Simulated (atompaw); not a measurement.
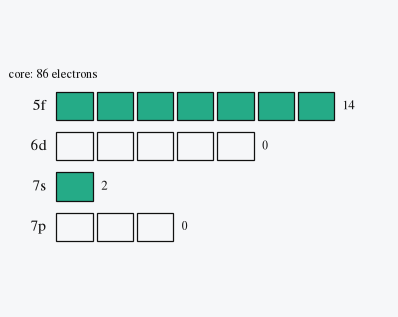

**Figure 1.** The valence shells of the reference configuration: a box for each of the 2l + 1 orbitals, shaded by the share of the shell that is filled, with the electron count at the right.

**Run report: No, pseudopotential generation**

System: nobelium (No, Z = 102), core [Rn], reference valence 5f14 6d0 7s2 7p0, valence charge 16.
Method: PAW (atompaw) potential, LDA (PW92), scalar-relativistic, made with atompaw 4.2.0.5.

The input:
```
No 102
LDA-PW scalarrelativistic loggrid 2001 logderivrange -2 5 176
7 7 6 5 0 0
7 1 0
6 2 0
0 0 0
c
c
c
c
c
c
v
c
c
c
c
c
v
c
c
c
v
c
v
3
3.00 2.45 2.05 2.60
y
0.35
n
y
0.55
n
y
1.35
n
y
0.6
n
custom rrkj gramschmidtortho besselshape
4 1 troulliermartins
3.00
3.00
3.00
3.00
0.80
0.80
1.05
1.05
```

The lines that ask for output files, and the closing END, are left off the end of the input.

Hardware: 1 CPU thread, shared host.

Command:
```bash
atompaw < No.input > No.log
```

Output:
```
 Completed calculations for No (AE)

 Exchange-correlation type: LDA, Perdew-Wang correlation

 Radial integration grid is logarithmic
 r0 =   6.8484924E-05 h =   6.9854622E-03   n =      2001 rmax =   8.0000000E+01

 Scalar relativistic calculation

 AEatom converged in 149 iterations
   nz     = 102.00
   delta  =       4.177858436898E-15

 All Electron Orbital energies:
  n  l      occupancy      energy
  1  0      2.0000000E+00 -1.1051670E+04
  2  0      2.0000000E+00 -2.1531100E+03
  3  0      2.0000000E+00 -5.6052171E+02
  4  0      2.0000000E+00 -1.5072499E+02
  5  0      2.0000000E+00 -3.4848993E+01
  6  0      2.0000000E+00 -4.7276477E+00
  7  0      2.0000000E+00 -3.1938477E-01
  2  1      6.0000000E+00 -1.7087390E+03
  3  1      6.0000000E+00 -4.4019436E+02
  4  1      6.0000000E+00 -1.1167070E+02
  5  1      6.0000000E+00 -2.2219114E+01
  6  1      6.0000000E+00 -1.9007691E+00
  7  1      0.0000000E+00 -6.1682364E-02
  3  2      1.0000000E+01 -3.5331105E+02
  4  2      1.0000000E+01 -7.8583070E+01
  5  2      1.0000000E+01 -1.0768492E+01
  6  2      0.0000000E+00 -3.0187115E-02
  4  3      1.4000000E+01 -4.5526088E+01
  5  3      1.4000000E+01 -4.3709045E-01

 Total energy
   Total                    :   -73149.78272059201845

 ---
 Completed calculations for No (SC)

 Exchange-correlation type: LDA, Perdew-Wang correlation

 Radial integration grid is logarithmic
 r0 =   6.8484924E-05 h =   6.9854622E-03   n =      2001 rmax =   8.0000000E+01

 Scalar relativistic calculation

 SCatom converged in   4 iterations
   nz     = 102.00
   delta  =       3.182308096778E-17

 Valence Electron Orbital energies:
  n  l      occupancy      energy
   7  0      2.0000000E+00 -3.1938477E-01
   7  1      0.0000000E+00 -6.1682365E-02
   6  2      0.0000000E+00 -3.0187113E-02
   5  3      1.4000000E+01 -4.3709046E-01

 Total energy
   Total                    :   -73149.78272059415758
   Valence                  :    -1256.20279139365175

 PAW parameters:
       lmax =            3
         rc =    3.0006754969627507
        irc =         1531
   rc_shape =    2.4504064280102940
    rc_vloc =    2.0577476515182336
    rc_core =    2.6094116192206402
   Vloc: Norm-conserving Troullier-Martins with l= 4;e=   1.0000E+00
   Projector type: RRKJ pseudization + Gram-Schmidt ortho.
   Bessel compensation charge shape zeroed at   2.4504E+00

 Number of basis functions     8
 No.   n  nodes  l      Energy         Cp coeff         Occ
  1    7    6    0   -0.3193848E+00  0.1000000E+01  0.2000000E+01
  2  999    7    0    0.3500000E+00  0.3927912E-02  0.0000000E+00
  3    7    5    1   -0.6168236E-01  0.1000000E+01  0.0000000E+00
  4  999    6    1    0.5500000E+00  0.9591135E+00  0.0000000E+00
  5    6    3    2   -0.3018711E-01  0.1000000E+01  0.0000000E+00
  6  999    4    2    0.1350000E+01  0.1945731E-02  0.0000000E+00
  7    5    1    3   -0.4370905E+00  0.1000000E+01  0.1400000E+02
  8  999    2    3    0.6000000E+00 -0.3153679E-02  0.0000000E+00

 Eigenvalues of overlap operator (in the basis of projectors):
    1       -1.11214376E+00
    2        1.07202399E-01
    3        7.77602765E-01
    4        1.20266566E+00
    5        1.57088747E+00
    6        6.02511022E+00
    7        2.49394933E+01
    8        6.65517531E+01

The overlap operator has at least one negative eigenvalue!
It might be not positive definite...
Program is stopping.
This probably means that your projectors are too similar
or that your PAW basis is incomplete.
Advice: try to change your input parameters (f.i. : reference energies).
```

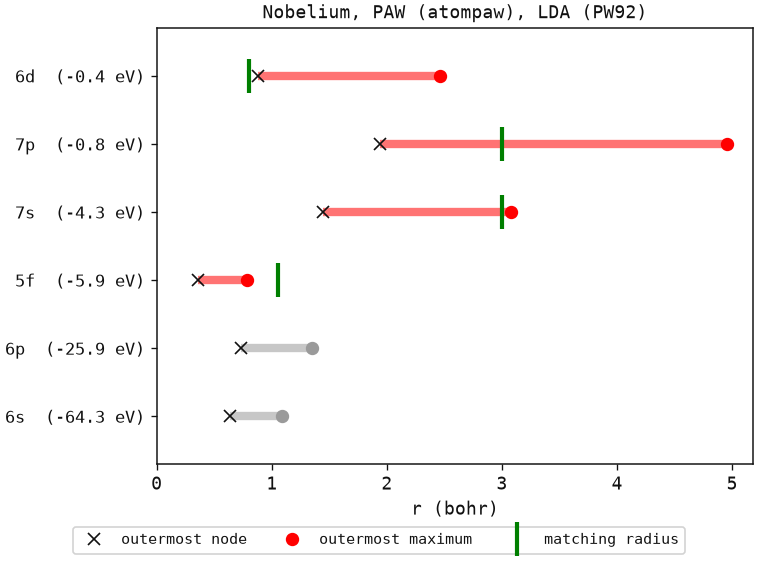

**Figure 2.** Outer shells of the all-electron reference atom: each bar runs from the outermost node (or the nucleus) to the outermost maximum of u(r); the tick is the radius chosen for the pseudo-wave. Shells without a tick have no pseudo-wave of their own. Levels, nodes and maxima are from ld1.x, scalar-relativistic.

- Radii against the shells: 5f: 1.05 bohr, outside the maximum; 7s: 3.00 bohr, between node and maximum; 7p: 3.00 bohr, between node and maximum; 6d: 0.80 bohr, inside the outermost node.

What the run reported:

```
 quantity                value
  outcome  ended with an error
wall time              1.7 min
```

What went wrong:

The generator stopped with the message “atompaw: The overlap operator has at least one negative eigenvalue!”. In words: the overlap operator built from these waves and projectors is not positive definite. The 6d radius (0.800 bohr) lies inside the outermost all-electron node (0.878 bohr).
